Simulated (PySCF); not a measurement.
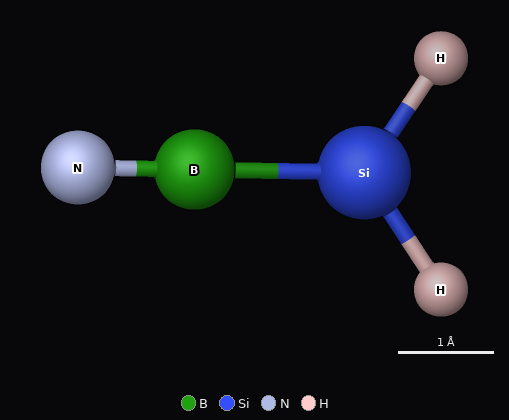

**Figure 1.** The input geometry (ball-and-stick view, seen at a tilt). Bond lengths as drawn: B–N 1.27 Å, B–Si 1.85 Å and H–Si 1.48 Å.

Single-point calculation of BSiNH2

System: BSiNH2.
Method: RKS PBE0-D4/def2-TZVPP, density fitting (PySCF 2.14.0).

The geometry comes from this level: PBE0-D4/def2-TZVP.

## Input file
```python
import json, numpy as np
from pyscf import gto, scf, dft, mp, cc
EV, BOHR = 27.211386245988, 0.529177210903
mol = gto.M(atom="""
B 0.614079 -0.779672 0.566095
Si -0.401104 0.467623 -0.347396
N 1.311154 -1.636896 1.193862
H -1.564522 0.137502 -1.199746
H -0.156640 1.926609 -0.321826
""", basis="def2-tzvpp", charge=0, spin=0, max_memory=4335, verbose=0)
def mean_field(mol, dm=None):
    mf = dft.RKS(mol, xc="pbe0").density_fit()
    mf.conv_tol = 1e-9; mf.grids.level = 4
    mf.kernel(dm0=dm)
    if not mf.converged: mf = mf.newton().run(mf.mo_coeff, mf.mo_occ)
    assert mf.converged
    return mf
def d4(mol):
    from pyscf.dispersion.dftd4 import DFTD4Dispersion
    real = gto.M(atom=[(mol.atom_pure_symbol(i), mol.atom_coord(i)) for i in range(5)], unit='B', charge=mol.charge, spin=None, basis='def2-svp', verbose=0)
    r = DFTD4Dispersion(real, xc="pbe0", atm=True).get_dispersion(grad=True); return r["energy"], r["gradient"]
def energy_and_gradient(mol, dm=None):
    mf = mean_field(mol, dm); e, g = d4(mol)
    return mf, (mf.e_tot + e) * EV, (mf.nuc_grad_method().kernel()[:5] + g) * EV / BOHR
out = {}
mf = mean_field(mol); e = d4(mol)[0]
out.update(energy=(mf.e_tot + e) * EV, converged=True, dispersion=e * EV)
out['s2'] = mf.spin_square()[0]; out['nelec'] = mol.nelec
print(f"Total energy {out['energy']:.6f} eV, <S^2> {out['s2']:.4f}")
json.dump(out, open("out.json", "w"), default=float)
```

Hardware: 2 threads of Arm Neoverse V1, 23 GiB of memory available, shared host.

Command:
```bash
OMP_NUM_THREADS=2 python run.py
```

## What the program printed
```
Total energy -10067.712374 eV, <S^2> 0.0000
```

## Results in brief

- outcome: converged
- total energy: −10067.7124 eV
- dispersion energy: −0.0746 eV
- wall time: 7.2 s (CPU time 13 s)
- peak memory: 0.49 GiB
